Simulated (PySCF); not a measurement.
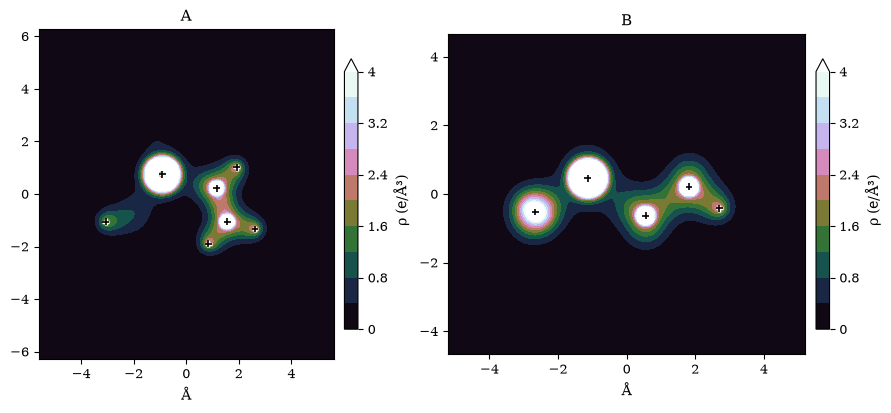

The electron density of 2 systems, each on a plane through atoms (crosses mark nuclei in the plane).

Computed with B3LYP/def2-SVPD, SCF density, gas phase (PySCF 2.14.0).

System 1: C$_{3}$H$_{11}$GeN, the plane of atoms C2, C1 and H8. Geometry: GFN2-xTB.

```yaml
atoms:
  - { symbol: C, position_ang: [-1.9808, -1.0185, -0.0107] }
  - { symbol: C, position_ang: [-1.2163, 0.1712, 0.5503] }
  - { symbol: Ge, position_ang: [0.4822, 0.5581, -0.4430] }
  - { symbol: C, position_ang: [1.7711, -0.9314, -0.3211] }
  - { symbol: N, position_ang: [1.3705, 2.0450, 0.1390] }
  - { symbol: H, position_ang: [-2.2205, -0.8574, -1.0597] }
  - { symbol: H, position_ang: [-1.3861, -1.9259, 0.0654] }
  - { symbol: H, position_ang: [-2.9115, -1.1728, 0.5340] }
  - { symbol: H, position_ang: [-1.8527, 1.0581, 0.5257] }
  - { symbol: H, position_ang: [-0.9734, -0.0119, 1.5994] }
  - { symbol: H, position_ang: [0.1586, 0.8857, -1.8861] }
  - { symbol: H, position_ang: [1.4225, -1.8004, -0.8709] }
  - { symbol: H, position_ang: [2.7303, -0.6298, -0.7302] }
  - { symbol: H, position_ang: [1.9195, -1.2245, 0.7153] }
  - { symbol: H, position_ang: [1.8359, 1.9570, 1.0317] }
  - { symbol: H, position_ang: [0.8432, 2.9064, 0.1494] }
```

System 2: C$_{7}$H$_{12}$OSn (Sn(vinyl)3(OMe)), the plane of atoms C13, C12 and H14. Geometry: PBE0-D3(BJ)/def2-SVP; core potentials replace the inner electrons of Sn.

| atom | x (Å) | y (Å) | z (Å) |
| --- | --- | --- | --- |
| Sn | 0.0145 | -0.0080 | 0.0467 |
| C | -0.1133 | -0.1137 | 2.1789 |
| C | 0.5483 | -1.0302 | 2.8914 |
| H | -0.7501 | 0.6074 | 2.7064 |
| H | 1.2006 | -1.7766 | 2.4239 |
| H | 0.4713 | -1.0829 | 3.9846 |
| C | 1.9736 | -0.1672 | -0.7635 |
| C | 2.7696 | 0.8855 | -0.9698 |
| H | 2.3206 | -1.1698 | -1.0408 |
| H | 2.4689 | 1.9102 | -0.7218 |
| H | 3.7720 | 0.7762 | -1.4015 |
| C | -0.9989 | 1.7105 | -0.7195 |
| C | -0.6038 | 2.3070 | -1.8484 |
| H | -1.8626 | 2.1154 | -0.1774 |
| H | 0.2518 | 1.9438 | -2.4297 |
| H | -1.1185 | 3.1880 | -2.2515 |
| O | -0.8225 | -1.6778 | -0.6692 |
| C | -2.1360 | -2.0135 | -0.3544 |
| H | -2.3147 | -2.1103 | 0.7370 |
| H | -2.3784 | -2.9916 | -0.8071 |
| H | -2.8791 | -1.2865 | -0.7438 |

**Match each panel to its system.**

Panel A is system 2, C$_{7}$H$_{12}$OSn: the plane holds Sn, H and C. C–C (1.34 Å): ρ at the midpoint is about 2.3 e/Å³. Panel B is system 1, C$_{3}$H$_{11}$GeN: the plane holds C, Ge, N and H. C–C (1.52 Å): ρ is about 1.6 e/Å³ halfway.

Run times: of two timed runs behind this (TDDFT B3LYP/def2-SVPD; inputs of 16 to 21 atoms), the shorter took 1.9 min of wall time and the longer 5.5 min, on one thread of Intel Xeon at 2.5 GHz. The hosts were shared with other jobs, which can slow a run.
